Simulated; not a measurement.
# C3H4ClFO: shift of H9 from C5 to O6, part 2 of 4

Wanted: the energy profile along the shift of H9 from C5 to O6, from relaxed end points and a band of images. SMILES of the start: FC1(Cl)CCO1.

UKS r2SCAN-D4/STO-3G. Earlier steps stand in the parts before.

## 3. Relaxing end B

The second end starts from a geometry with the move made by hand.

File input.yaml:

```yaml
crystal:
  periodic: [false, false, false]
  atoms:
    - { symbol: F, position_ang: [-0.8476, -1.3508, 1.2825] }
    - { symbol: C, position_ang: [0.1784, -0.7957, 0.6318] }
    - { symbol: Cl, position_ang: [1.5414, -1.8713, 0.7795] }
    - { symbol: C, position_ang: [-0.0415, -0.2245, -0.7717] }
    - { symbol: C, position_ang: [-0.1756, 1.1004, -0.0682] }
    - { symbol: O, position_ang: [0.4883, 0.5668, 1.1069] }
    - { symbol: H, position_ang: [0.7255, -0.317, -1.4896] }
    - { symbol: H, position_ang: [-1.014, -0.5541, -1.2244] }
    - { symbol: H, position_ang: [0.56882, 1.27738, 1.79151] }
    - { symbol: H, position_ang: [0.4045, 1.9126, -0.4881] }
magnetization:
  spin_polarized: true
basis:
  gaussian: { orbitals: STO-3G }
hamiltonian:
  xc: r2scan
  dispersion: d4
relax:
  f_tol: 0.02
  max_steps: 50
```

Started as:

```sh
$ dft run input.yaml --threads 1 --pin off --max-ram 2048MiB --backend cpu --events-out ev --progress --plain --runs-dir out
```

The program printed:

```text
Warning: RAYON_NUM_THREADS=1 ignored (pool sized by the plan → 1); use --threads N
The last accepted step is kept in <dir> (removed where the run ends without a failure and the disk answers)
Engine: dft, x86_64-unknown-linux-gnu
Functional definition: r2SCAN
  parameter k0 = 0.174
  parameter k1 = 0.065
  parameter a1 = 4.9479
  exchange = r2scan_x(k0 = k0, k1 = k1, a1 = a1)
  correlation = r2scan_c
571 factors; integrals over basis functions are off by at most 1.2e-5 eV
mean field evaluation 1: about -20206.4705 eV, gradient 2.4e1 eV
mean field evaluation 2: about -20167.3422 eV, gradient 6.5e1 eV
mean field evaluation 4: about -20210.1036 eV, gradient 5.9e0 eV
mean field evaluation 8: about -20210.3180 eV, gradient 8.1e-1 eV
mean field evaluation 16: about -20210.2254 eV, gradient 2.4e-2 eV
mean field evaluation 32: about -20210.2291 eV, gradient 3.9e-1 eV
mean field evaluation 64: about -20205.0890 eV, gradient 1.1e1 eV
mean field -20210.23143931 eV, -742.7123064079 hartree, gradient 2.2e-5 eV, S^2 0.079652; 10 other end points of the search recorded, 0 dependent functions left out
the calculation of the forces begins
reference -20210.23144486 eV, -742.7123066117 hartree; 28, 28 occupied and 10, 10 virtual orbitals, 571 factors
relax step   1: F+E_penalty+E_count = -20210.28617579 eV  Δ(F+E_penalty+E_count) = +0.000e0 eV  max|allowed force component| = 4.353e0 eV/Å  Δτ_max = 0.0000 Å  (159 SCF iters, accepted)
these checks for a lower state are left out or cut short: starts, cluster_reference, orbital_swaps, neighbouring_geometries, increment
571 factors; integrals over basis functions are off by at most 1.4e-5 eV
mean field -20211.75401771 eV, -742.7682601318 hartree, gradient 1.1e-5 eV, S^2 0.000000; 0 other end points of the search recorded, 0 dependent functions left out
the calculation of the forces begins
reference -20211.75402334 eV, -742.7682603389 hartree; 28, 28 occupied and 10, 10 virtual orbitals, 571 factors
relax step   2: F+E_penalty+E_count = -20211.80840560 eV  Δ(F+E_penalty+E_count) = -1.522e0 eV  max|allowed force component| = 2.295e0 eV/Å  Δτ_max = 0.1570 Å  (45 SCF iters, accepted)
these checks for a lower state are left out or cut short: starts, cluster_reference, orbital_swaps, neighbouring_geometries, increment
571 factors; integrals over basis functions are off by at most 2.8e-5 eV
mean field -20212.42624679 eV, -742.7929640951 hartree, gradient 1.8e-5 eV, S^2 0.000000; 0 other end points of the search recorded, 0 dependent functions left out
the calculation of the forces begins
reference -20212.42625245 eV, -742.7929643028 hartree; 28, 28 occupied and 10, 10 virtual orbitals, 571 factors
relax step   3: F+E_penalty+E_count = -20212.48051898 eV  Δ(F+E_penalty+E_count) = -6.721e-1 eV  max|allowed force component| = 2.653e0 eV/Å  Δτ_max = 0.1949 Å  (36 SCF iters, accepted)
these checks for a lower state are left out or cut short: starts, cluster_reference, orbital_swaps, neighbouring_geometries, increment
572 factors; integrals over basis functions are off by at most 3.4e-5 eV
mean field -20212.69224779 eV, -742.8027394514 hartree, gradient 1.8e-5 eV, S^2 0.000000; 0 other end points of the search recorded, 0 dependent functions left out
the calculation of the forces begins
reference -20212.69225347 eV, -742.8027396601 hartree; 28, 28 occupied and 10, 10 virtual orbitals, 572 factors
relax step   4: F+E_penalty+E_count = -20212.74641776 eV  Δ(F+E_penalty+E_count) = -2.659e-1 eV  max|allowed force component| = 2.492e0 eV/Å  Δτ_max = 0.1981 Å  (32 SCF iters, accepted)
these checks for a lower state are left out or cut short: starts, cluster_reference, orbital_swaps, neighbouring_geometries, increment
573 factors; integrals over basis functions are off by at most 3.8e-5 eV
mean field evaluation 96: about -20212.7744 eV, gradient 3.2e0 eV
mean field -20212.82472565 eV, -742.8076079231 hartree, gradient 2.7e-5 eV, S^2 0.000000; 0 other end points of the search recorded, 0 dependent functions left out
the calculation of the forces begins
reference -20212.82473127 eV, -742.8076081296 hartree; 28, 28 occupied and 10, 10 virtual orbitals, 573 factors
relax step   5: F+E_penalty+E_count = -20212.87895768 eV  Δ(F+E_penalty+E_count) = -1.325e-1 eV  max|allowed force component| = 2.331e0 eV/Å  Δτ_max = 0.1792 Å  (32 SCF iters, accepted)
these checks for a lower state are left out or cut short: starts, cluster_reference, orbital_swaps, neighbouring_geometries, increment
573 factors; integrals over basis functions are off by at most 3.6e-5 eV
mean field -20212.89186745 eV, -742.8100753387 hartree, gradient 2.2e-5 eV, S^2 0.000000; 0 other end points of the search recorded, 0 dependent functions left out
the calculation of the forces begins
reference -20212.89187307 eV, -742.8100755452 hartree; 28, 28 occupied and 10, 10 virtual orbitals, 573 factors
relax step   6: F+E_penalty+E_count = -20212.94610259 eV  Δ(F+E_penalty+E_count) = -6.714e-2 eV  max|allowed force component| = 8.414e-1 eV/Å  Δτ_max = 0.0737 Å  (31 SCF iters, accepted)
these checks for a lower state are left out or cut short: starts, cluster_reference, orbital_swaps, neighbouring_geometries, increment
573 factors; integrals over basis functions are off by at most 3.7e-5 eV
mean field -20212.90678767 eV, -742.8106236465 hartree, gradient 2.3e-5 eV, S^2 0.000000; 0 other end points of the search recorded, 0 dependent functions left out
the calculation of the forces begins
reference -20212.90679326 eV, -742.8106238522 hartree; 28, 28 occupied and 10, 10 virtual orbitals, 573 factors
relax step   7: F+E_penalty+E_count = -20212.96106140 eV  Δ(F+E_penalty+E_count) = -1.496e-2 eV  max|allowed force component| = 1.200e-1 eV/Å  Δτ_max = 0.0391 Å  (33 SCF iters, accepted)
these checks for a lower state are left out or cut short: starts, cluster_reference, orbital_swaps, neighbouring_geometries, increment
573 factors; integrals over basis functions are off by at most 3.7e-5 eV
mean field -20212.90815399 eV, -742.8106738579 hartree, gradient 2.3e-5 eV, S^2 0.000000; 0 other end points of the search recorded, 0 dependent functions left out
the calculation of the forces begins
reference -20212.90815959 eV, -742.8106740636 hartree; 28, 28 occupied and 10, 10 virtual orbitals, 573 factors
relax step   8: F+E_penalty+E_count = -20212.96243774 eV  Δ(F+E_penalty+E_count) = -1.376e-3 eV  max|allowed force component| = 6.371e-2 eV/Å  Δτ_max = 0.0175 Å  (34 SCF iters, accepted)
these checks for a lower state are left out or cut short: starts, cluster_reference, orbital_swaps, neighbouring_geometries, increment
573 factors; integrals over basis functions are off by at most 3.7e-5 eV
mean field evaluation 128: about -20212.9092 eV, gradient 7.1e-4 eV
mean field -20212.90915166 eV, -742.8107105215 hartree, gradient 2.3e-5 eV, S^2 0.000000; 0 other end points of the search recorded, 0 dependent functions left out
the calculation of the forces begins
reference -20212.90915726 eV, -742.8107107274 hartree; 28, 28 occupied and 10, 10 virtual orbitals, 573 factors
relax step   9: F+E_penalty+E_count = -20212.96344989 eV  Δ(F+E_penalty+E_count) = -1.012e-3 eV  max|allowed force component| = 4.626e-2 eV/Å  Δτ_max = 0.0179 Å  (33 SCF iters, accepted)
these checks for a lower state are left out or cut short: starts, cluster_reference, orbital_swaps, neighbouring_geometries, increment
574 factors; integrals over basis functions are off by at most 1.2e-5 eV
mean field -20212.91036110 eV, -742.8107549676 hartree, gradient 2.2e-5 eV, S^2 0.000000; 0 other end points of the search recorded, 0 dependent functions left out
the calculation of the forces begins
reference -20212.91036670 eV, -742.8107551734 hartree; 28, 28 occupied and 10, 10 virtual orbitals, 574 factors
relax step  10: F+E_penalty+E_count = -20212.96469731 eV  Δ(F+E_penalty+E_count) = -1.247e-3 eV  max|allowed force component| = 5.767e-2 eV/Å  Δτ_max = 0.0426 Å  (33 SCF iters, accepted)
these checks for a lower state are left out or cut short: starts, cluster_reference, orbital_swaps, neighbouring_geometries, increment
574 factors; integrals over basis functions are off by at most 1.2e-5 eV
mean field -20212.91083014 eV, -742.8107722045 hartree, gradient 2.3e-5 eV, S^2 0.000000; 0 other end points of the search recorded, 0 dependent functions left out
the calculation of the forces begins
reference -20212.91083573 eV, -742.8107724100 hartree; 28, 28 occupied and 10, 10 virtual orbitals, 574 factors
relax step  11: F+E_penalty+E_count = -20212.96519064 eV  Δ(F+E_penalty+E_count) = -4.933e-4 eV  max|allowed force component| = 6.559e-2 eV/Å  Δτ_max = 0.0307 Å  (33 SCF iters, accepted)
these checks for a lower state are left out or cut short: starts, cluster_reference, orbital_swaps, neighbouring_geometries, increment
574 factors; integrals over basis functions are off by at most 1.2e-5 eV
mean field -20212.91112501 eV, -742.8107830408 hartree, gradient 2.3e-5 eV, S^2 0.000000; 0 other end points of the search recorded, 0 dependent functions left out
the calculation of the forces begins
reference -20212.91113060 eV, -742.8107832463 hartree; 28, 28 occupied and 10, 10 virtual orbitals, 574 factors
relax step  12: F+E_penalty+E_count = -20212.96549974 eV  Δ(F+E_penalty+E_count) = -3.091e-4 eV  max|allowed force component| = 3.798e-2 eV/Å  Δτ_max = 0.0182 Å  (32 SCF iters, accepted)
these checks for a lower state are left out or cut short: starts, cluster_reference, orbital_swaps, neighbouring_geometries, increment
574 factors; integrals over basis functions are off by at most 1.2e-5 eV
mean field -20212.91122128 eV, -742.8107865788 hartree, gradient 2.5e-5 eV, S^2 0.000000; 0 other end points of the search recorded, 0 dependent functions left out
the calculation of the forces begins
reference -20212.91122687 eV, -742.8107867843 hartree; 28, 28 occupied and 10, 10 virtual orbitals, 574 factors
relax step  13: F+E_penalty+E_count = -20212.96559780 eV  Δ(F+E_penalty+E_count) = -9.806e-5 eV  max|allowed force component| = 1.971e-2 eV/Å  Δτ_max = 0.0024 Å  (26 SCF iters, accepted)
574 factors; integrals over basis functions are off by at most 1.2e-5 eV
mean field evaluation 160: about -20208.9898 eV, gradient 2.3e1 eV
mean field -20212.91122128 eV, -742.8107865788 hartree, gradient 2.5e-5 eV, S^2 0.000000; 2 other end points of the search recorded, 0 dependent functions left out
the calculation of the forces begins
reference -20212.91122687 eV, -742.8107867843 hartree; 28, 28 occupied and 10, 10 virtual orbitals, 574 factors
Total energy: -20212.96560339 eV, -742.8127850845 hartree
Atom 0 at    -0.726198    -1.223995     1.398552 Å, force    -0.000820    -0.000807    -0.000567 eV/Å
Atom 1 at     0.257750    -0.708123     0.605476 Å, force     0.005831    -0.006750     0.003030 eV/Å
Atom 2 at     1.813928    -1.788582     0.728486 Å, force    -0.002977     0.002582    -0.000357 eV/Å
Atom 3 at    -0.159869    -0.160461    -0.785785 Å, force    -0.006530     0.014927    -0.004151 eV/Å
Atom 4 at    -0.183083     1.360451    -0.205695 Å, force     0.017919    -0.019707     0.000691 eV/Å
Atom 5 at     0.626881     0.680408     1.156450 Å, force    -0.003478     0.005760    -0.010959 eV/Å
Atom 6 at     0.576790    -0.418468    -1.565708 Å, force    -0.002720     0.000770     0.004941 eV/Å
Atom 7 at    -1.148066    -0.564708    -1.069759 Å, force     0.003784     0.000974     0.000661 eV/Å
Atom 8 at    -0.010971     0.801382     1.953846 Å, force    -0.001583     0.003905     0.000651 eV/Å
Atom 9 at     0.781057     1.765876    -0.665654 Å, force    -0.009426    -0.001653     0.006058 eV/Å
Dipole moment:    -0.201780    -0.150628     0.338275 e Å
```

It took 53 s on 1 thread of an x86-64 CPU, shared host; peak memory 0.26 GiB.

The steps of the relaxation:

```csv
step,energy from step 1 (eV),largest force component (eV/Å)
1,0.0000,4.3533
2,-1.5222,2.2954
3,-2.1943,2.6532
4,-2.4602,2.4922
5,-2.5928,2.3311
6,-2.6599,0.8414
7,-2.6749,0.1200
8,-2.6763,0.0637
9,-2.6773,0.0463
10,-2.6785,0.0577
11,-2.6790,0.0656
12,-2.6793,0.0380
13,-2.6794,0.0197
```

Step 1 is the start.

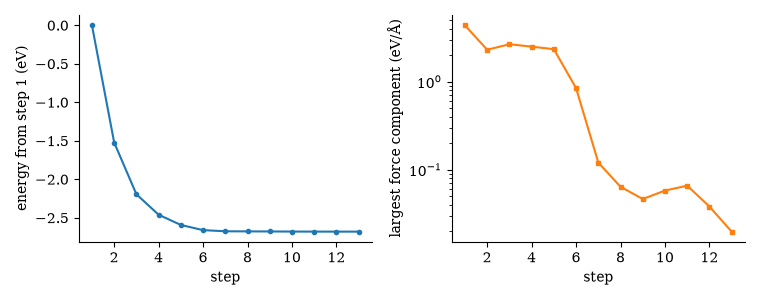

How energy and force went from step to step.

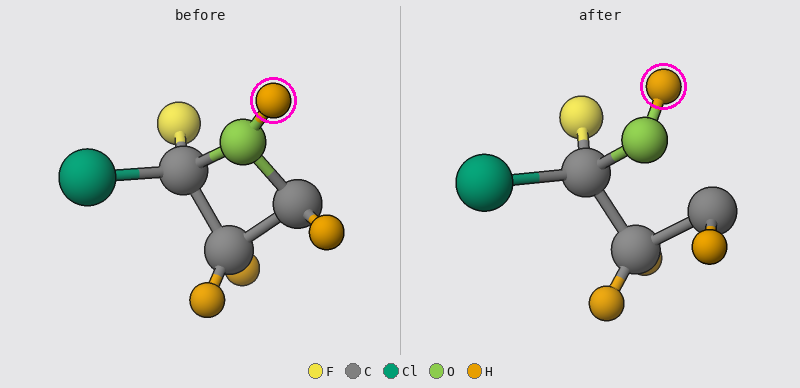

Before and after, at one scale.

After: Bond lengths: F1–C2 1.365 Å, C2–Cl3 1.898 Å, C2–C4 1.552 Å, C4–C5 1.628 Å, C2–O6 1.539 Å, C4–H7 1.103 Å, C4–H8 1.105 Å, O6–H9 1.028 Å, C5–H10 1.143 Å. Angles: F1–C2–Cl3 109.8°, F1–C2–C4 117.4°, F1–C2–O6 107.8°, Cl3–C2–C4 118.6°, Cl3–C2–O6 107.1°, C4–C2–O6 93.8°, C2–C4–C5 90.8°, C2–C4–H7 111.8°, C2–C4–H8 110.0°, C5–C4–H7 118.7°, C5–C4–H8 114.9°, H7–C4–H8 109.3°, C4–C5–H10 100.1°, C2–O6–H9 103.6°.

Pairs that crossed the distance rule for bonds on the way: moved apart C5–O6.

## 4. Nudged elastic band

crystal.atoms is end A as relaxed above, and neb.final_atoms is end B, turned to lie on A. With 5 inner images the band has 7 in all. The start path is listed, through a guess of the saddle.

File input.yaml:

```yaml
crystal:
  periodic: [false, false, false]
  atoms:
    - { symbol: F, position_ang: [-0.693695, -1.754956, 1.241739] }
    - { symbol: C, position_ang: [0.10315, -0.813866, 0.660768] }
    - { symbol: Cl, position_ang: [1.915055, -1.49387, 0.736233] }
    - { symbol: C, position_ang: [-0.227016, -0.234086, -0.769459] }
    - { symbol: C, position_ang: [-0.104404, 1.151506, -0.065794] }
    - { symbol: O, position_ang: [-0.00292, 0.505, 1.294615] }
    - { symbol: H, position_ang: [0.513285, -0.460235, -1.5506] }
    - { symbol: H, position_ang: [-1.247845, -0.481471, -1.101648] }
    - { symbol: H, position_ang: [-0.990175, 1.815732, -0.125057] }
    - { symbol: H, position_ang: [0.817564, 1.715148, -0.317698] }
magnetization:
  spin_polarized: true
basis:
  gaussian: { orbitals: STO-3G }
hamiltonian:
  xc: r2scan
  dispersion: d4
neb:
  order_check: false
  images: 5
  f_tol: 0.05
  max_iterations: 58
  final_atoms:
    - { symbol: F, position_ang: [-1.01930747, -1.19846203, 1.15301028] }
    - { symbol: C, position_ang: [0.05272639, -0.64097024, 0.51803513] }
    - { symbol: Cl, position_ang: [1.64345705, -1.53881426, 1.03539879] }
    - { symbol: C, position_ang: [-0.12676106, -0.24407686, -0.97200056] }
    - { symbol: C, position_ang: [-0.4008324, 1.30427359, -0.55044107] }
    - { symbol: O, position_ang: [0.17917005, 0.81546541, 0.99830129] }
    - { symbol: H, position_ang: [0.77048447, -0.47921905, -1.56963975] }
    - { symbol: H, position_ang: [-0.99847078, -0.7703156, -1.40070224] }
    - { symbol: H, position_ang: [-0.61288309, 0.92644737, 1.64457143] }
    - { symbol: H, position_ang: [0.59541584, 1.77457368, -0.85343432] }
  initial_path:
    images:
      - { positions_ang: [[-0.693695, -1.754956, 1.241739], [0.10315, -0.813866, 0.660768], [1.915055, -1.49387, 0.736233], [-0.227016, -0.234086, -0.769459], [-0.104404, 1.151506, -0.065794], [-0.00292, 0.505, 1.294615], [0.513285, -0.460235, -1.5506], [-1.247845, -0.481471, -1.101648], [-0.990175, 1.815732, -0.125057], [0.817564, 1.715148, -0.317698]] }
      - { positions_ang: [[-0.75863257, -1.61443507, 1.2419031], [0.11132334, -0.79194314, 0.64140317], [1.79493065, -1.56449093, 0.78778672], [-0.17098892, -0.25319402, -0.79524848], [-0.17769205, 1.1224235, -0.12613402], [0.10266367, 0.55762676, 1.19420278], [0.59192478, -0.43162631, -1.54017378], [-1.15866403, -0.56200443, -1.17449829], [-0.86933193, 1.71396274, 0.2175898], [0.61746606, 1.7725829, -0.443732]] }
      - { positions_ang: [[-0.82357014, -1.47391413, 1.2420672], [0.11949669, -0.77002029, 0.62203833], [1.6748063, -1.63511187, 0.83934044], [-0.11496184, -0.27230203, -0.82103796], [-0.2509801, 1.09334099, -0.18647403], [0.20824734, 0.61025352, 1.09379057], [0.67056456, -0.40301762, -1.52974755], [-1.06948307, -0.64253785, -1.24734859], [-0.74848887, 1.61219348, 0.5602366], [0.41736813, 1.8300178, -0.56976599]] }
      - { positions_ang: [[-0.8885077, -1.3333932, 1.24223129], [0.12767003, -0.74809743, 0.6026735], [1.55468195, -1.7057328, 0.89089416], [-0.05893477, -0.29141005, -0.84682744], [-0.32426815, 1.06425849, -0.24681405], [0.313831, 0.66288028, 0.99337835], [0.74920434, -0.37440893, -1.51932133], [-0.9803021, -0.72307128, -1.32019888], [-0.6276458, 1.51042422, 0.90288339], [0.21727019, 1.8874527, -0.69579999]] }
      - { positions_ang: [[-0.93210763, -1.28841614, 1.21249096], [0.10268882, -0.71238837, 0.57446071], [1.58427365, -1.65009328, 0.93906237], [-0.08154353, -0.27563232, -0.88855181], [-0.34978957, 1.14426352, -0.34802305], [0.26894402, 0.71374199, 0.99501933], [0.75629772, -0.40934564, -1.53609414], [-0.98635833, -0.73881938, -1.34703333], [-0.6227249, 1.31576527, 1.15011274], [0.34331874, 1.84982636, -0.74834477]] }
      - { positions_ang: [[-0.97570755, -1.24343909, 1.18275062], [0.0777076, -0.67667931, 0.54624792], [1.61386535, -1.59445377, 0.98723058], [-0.10415229, -0.25985459, -0.93027619], [-0.37531098, 1.22426855, -0.44923206], [0.22405703, 0.7646037, 0.99666031], [0.76339109, -0.44428235, -1.55286694], [-0.99241455, -0.75456749, -1.37386778], [-0.61780399, 1.12110632, 1.39734209], [0.46936729, 1.81220002, -0.80088954]] }
      - { positions_ang: [[-1.01930747, -1.19846203, 1.15301028], [0.05272639, -0.64097024, 0.51803513], [1.64345705, -1.53881426, 1.03539879], [-0.12676106, -0.24407686, -0.97200056], [-0.4008324, 1.30427359, -0.55044107], [0.17917005, 0.81546541, 0.99830129], [0.77048447, -0.47921905, -1.56963975], [-0.99847078, -0.7703156, -1.40070224], [-0.61288309, 0.92644737, 1.64457143], [0.59541584, 1.77457368, -0.85343432]] }
```

Started as:

```sh
$ dft run input.yaml --threads 1 --pin off --max-ram 2048MiB --backend cpu --events-out ev --progress --plain --runs-dir out
```

The program printed, cut to the lines that bear on the results:

```text
Warning: RAYON_NUM_THREADS=1 ignored (pool sized by the plan → 1); use --threads N
[...]
[... 1 set-up line as earlier in the session ...]
[...]
570 factors; integrals over basis functions are off by at most 1.3e-5 eV
[...]
mean field -20217.19719748 eV, -742.9682932988 hartree, gradient 1.1e-5 eV, S^2 0.000000; 0 other end points of the search recorded, 0 dependent functions left out
[...]
reference -20217.19720271 eV, -742.9682934910 hartree; 28, 28 occupied and 10, 10 virtual orbitals, 570 factors
[...]
Atom 6 at     0.669386    -0.503385    -1.562293 Å, force     0.004595     0.002871     0.004999 eV/Å
Atom 7 at    -1.102096    -0.666529    -1.291716 Å, force     0.001422     0.003673     0.000162 eV/Å
Atom 8 at    -0.819252     1.052881     1.136871 Å, force     0.017428    -0.005678    -0.007387 eV/Å
Atom 9 at     0.687335     1.771674    -0.780791 Å, force     0.000908     0.000863    -0.003872 eV/Å
Dipole moment:    -0.335865    -0.119272     0.065944 e Å
this run last wrote the band of iteration 11 to <dir>
```

It took 3.2 min on 1 thread of an x86-64 CPU, shared host; peak memory 0.2 GiB.

(Part 2 of 4 ends here.)
